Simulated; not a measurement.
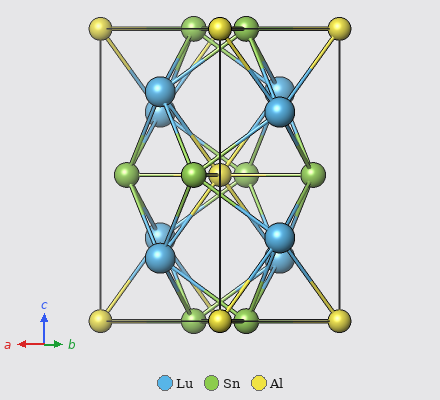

The structure, seen along [110]; the drawing may span several cells.

Given this structure, coordinates from a relaxation with DFT, PAW plane waves, r2scan; the starting structure was generated, so it need not be a known form of this composition, written in its standard cell:

```cif
data_structure
_symmetry_space_group_name_H-M 'Immm'
_symmetry_Int_Tables_number 71
_cell_length_a 4.2009
_cell_length_b 6.6029
_cell_length_c 8.6709
_cell_angle_alpha 90.000
_cell_angle_beta 90.000
_cell_angle_gamma 90.000
_cell_volume 240.52
loop_
_atom_site_label
_atom_site_type_symbol
_atom_site_symmetry_multiplicity
_atom_site_Wyckoff_symbol
_atom_site_fract_x
_atom_site_fract_y
_atom_site_fract_z
_atom_site_occupancy
Lu1 Lu 4 j 0.00000 0.50000 0.78470 1
Sn1 Sn 4 h 0.50000 0.71985 0.00000 1
Al1 Al 2 a 0.00000 0.00000 0.00000 1
```

What does the kinematic electron diffraction pattern along [110] look like at 200 kV (B = 0.5 Å²)?

Answer. The spots form a rectangular net whose two shortest vectors correspond to d = 4.34 Å and 3.54 Å, 90.0° apart. They are 0 0 2 and 1 -1 0. The pattern has symmetry 2mm. The lattice centring (I) removes all reflections that break h + k + l = 2n; reflections such as 2 -2 -4, 2 -2 4 are allowed by the space group alone, but for these atoms absent or too weak to see.

Strongest reflections with d > 1.13 Å, one of each family (|F|² from tabulated Gaussian fits of the electron scattering factors, times a small damping for the curvature of the Ewald sphere):

| hkl | d (Å) | I (strongest = 100) |
| --- | --- | --- |
| 0 0 4 | 2.168 | 100 |
| 1 -1 2 | 2.744 | 81 |
| 2 -2 2 | 1.640 | 51 |
| 1 -1 0 | 3.544 | 30 |
| 3 -3 0 | 1.181 | 18 |
| 0 0 6 | 1.445 | 9 |

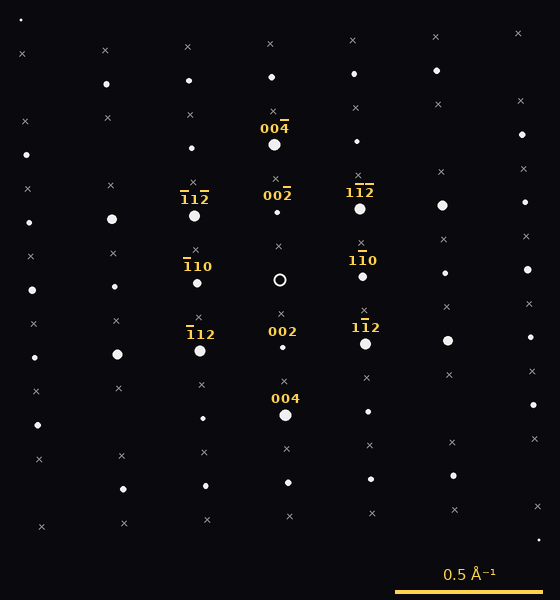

Calculated pattern, seen from the source side with [110] pointing towards the source; crosses mark the places of extinct reflections.

Time and hardware: the run behind this (5 atoms in its input) took 2.6 min (wall time) on 2 threads of Intel Xeon Platinum 8488C (Sapphire Rapids), with a peak memory of 0.99 GiB. Command: `dft run input.yaml --threads 2 --pin off --max-ram 3584MiB --backend cpu --events-out ev --progress --plain --runs-dir out`. The host was shared, and the program was a development build.
